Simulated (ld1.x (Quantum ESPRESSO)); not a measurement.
Input of ld1.x (Quantum ESPRESSO) 7.5:

```
 &input
   title='Fm', zed=100., rel=1, dft='WC', iswitch=3,
   config='[Rn] 5f12 6d0 7s2 7p0',
   nld=4, rlderiv=4.00, eminld=-6.0, emaxld=5.0, deld=0.02
 /
 &inputp
   pseudotype=3, tm=.true., lloc=-1, rcloc=3.45,
   nlcc=.false.,
   which_augfun='PSQ', rmatch_augfun_nc=.true.,
   file_pseudopw='Fm.UPF', file_wfcaegen='ae.wfc', file_wfcncgen='nc.wfc', file_beta='beta', file_chi='chi', file_wfcusgen='us.wfc'
 /
8
6S  1  0   2.00   0.00  2.10  2.25  0.0
7S  2  0   2.00   0.00  2.10  2.25  0.0
6P  2  1   6.00   0.00  2.10  2.45  0.0
7P  3  1   0.00   0.00  2.10  2.45  0.0
6D  3  2   0.00   0.00  3.25  3.70  0.0
6D  3  2   0.00   5.35  3.25  3.70  0.0
5F  4  3  12.00   0.00  1.25  1.50  0.0
5F  4  3   0.00   0.60  1.25  1.50  0.0
 &test
   configts(1)='5f12 6s2 6p6 6d0 7s2 7p0'
 /
```

Run as:
```bash
ld1.x < Fm.in > Fm.out
```

Functional and relativity: Wu–Cohen, scalar-relativistic.

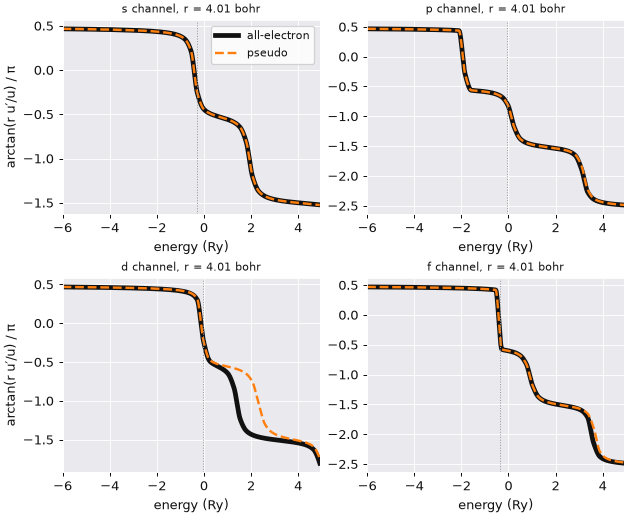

Unwrapped phase arctan(r u′/u) in units of π against energy, all-electron (solid) and pseudo (dashed); the pseudo phase is matched to the all-electron one at the reference energy. Here u = r R(r). A near-vertical step is a level narrower than the spacing of the points behind the curves. The dotted line marks the reference energy of the channel.

Question: Counted from its reference energy, which channel leaves the all-electron phase first?

Answer: The d channel: its phase error passes 0.05 rad 0.3 Ry above its reference energy, against 2.9 Ry for p.

Question: Is there a sign of a ghost state?

Answer: Going away from the reference energies, the phases part by more than π/2 in: d at about 1.4 Ry (above its reference energy, pseudo phase higher). Such a step is either a state that only one of the two atoms has or an ordinary level shifted in energy. The separate test gives: no ghost state below the valence levels in the s, p, d, f channels.

The calculation behind this took 1.3 s (wall time) on one thread (processor not recorded).
